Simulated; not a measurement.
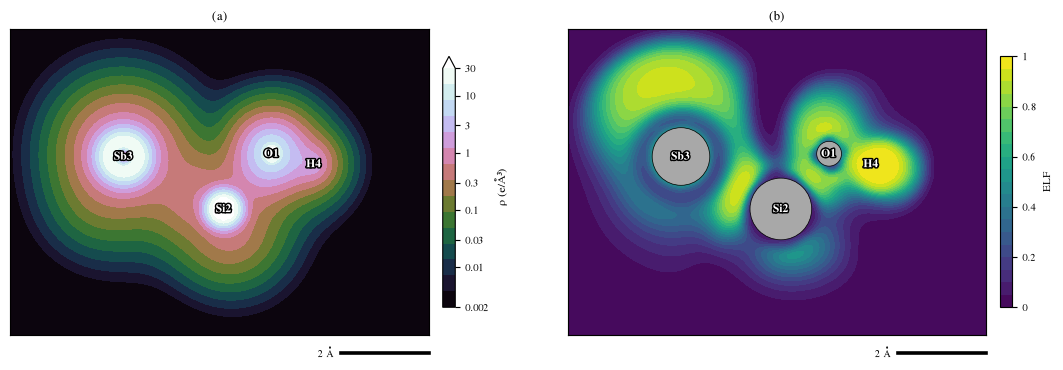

Figure. H5OSbSi (SMILES O[SiH2][SbH2]). (a) electron density; (b) ELF on the plane of atoms O1, Si2 and Sb3. Grey discs cover the atomic cores in the ELF map.

Core potentials replace the inner electrons of Sb.

These are results of an electronic-structure code, RKS LDA/def2-mTZVP, not measurements.

```
atom    x (Å)    y (Å)    z (Å)
   O  -1.0879  -0.1706  -0.9420
  Si  -0.1141   0.8147  -0.0229
  Sb   1.4579  -0.8287   1.1476
   H  -1.7752   0.2606  -1.4829
   H   0.6352   1.7893  -0.8874
   H  -0.9262   1.6069   0.9630
   H   2.8098   0.1696   0.7624
   H   1.2636   0.0270   2.6319
```

What do the fields say about this system?

Answer.
- The plane passes through O, Si, Sb and H nuclei.
- Si–O (1.66 Å): the density is about 1.1 e/Å³ at the midpoint; the ELF peaks at about 0.85 between the atoms; a shared but strongly polarised pair.
- Si–Sb (2.56 Å): ρ at the midpoint is about 0.51 e/Å³; the ELF peaks at about 0.95 between the atoms, as expected for a covalent bond.
- O–H (0.98 Å): the density is about 3.5 e/Å³ at the midpoint; the ELF climbs to about 1 towards the hydrogen, as it does in any bond to H (an ordinary covalent bond to hydrogen).
- The ELF also peaks beside O1, away from the bonds: lone-pair regions.

Run time: the LDA/def2-mTZVP relaxation behind this (8 atoms in its input) needed 11 s on 2 threads of Intel Xeon Platinum 8375C (Ice Lake), with a peak memory of 0.14 GiB. Command: `dft run input.yaml --threads 2 --pin off --max-ram 3072MiB --backend cpu --events-out ev --progress --plain --runs-dir out`. The host was shared, and the program was a development build.
